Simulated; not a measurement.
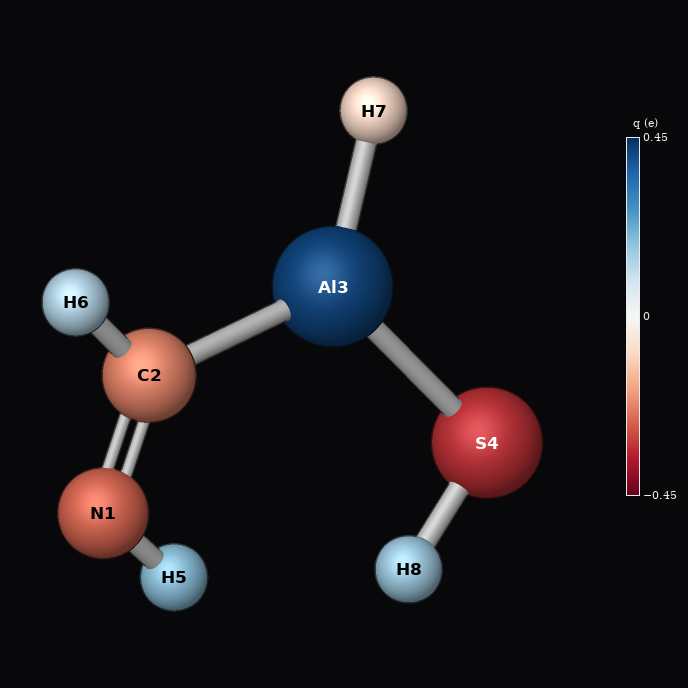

Atoms are coloured by their Mulliken charges. The computed structure is the end point of a PBE0-D4/def2-TZVP optimisation. No frequency run is at hand to confirm it as a minimum. Properties computed with RKS PBE0-D4/def2-TZVP.

Which atom carries the highest charge (most positive or least negative)?

Answer. Al3 (0.41 e).

And the lowest?

Answer. S4 (−0.33 e).

Give the Mulliken charges atom by atom.

| atom | value (e) |
| --- | --- |
| N1 | −0.26 |
| C2 | −0.22 |
| Al3 | 0.41 |
| S4 | −0.33 |
| H5 | 0.18 |
| H6 | 0.13 |
| H7 | −0.08 |
| H8 | 0.16 |

Mulliken values depend strongly on the basis set and can even reverse the polarity of a bond.

The PBE0-D4/def2-TZVP relaxation behind this (8 atoms in its input) took 1.7 min of wall time on 2 threads of Arm Neoverse V2. The host was shared with other jobs. The program was a development build.
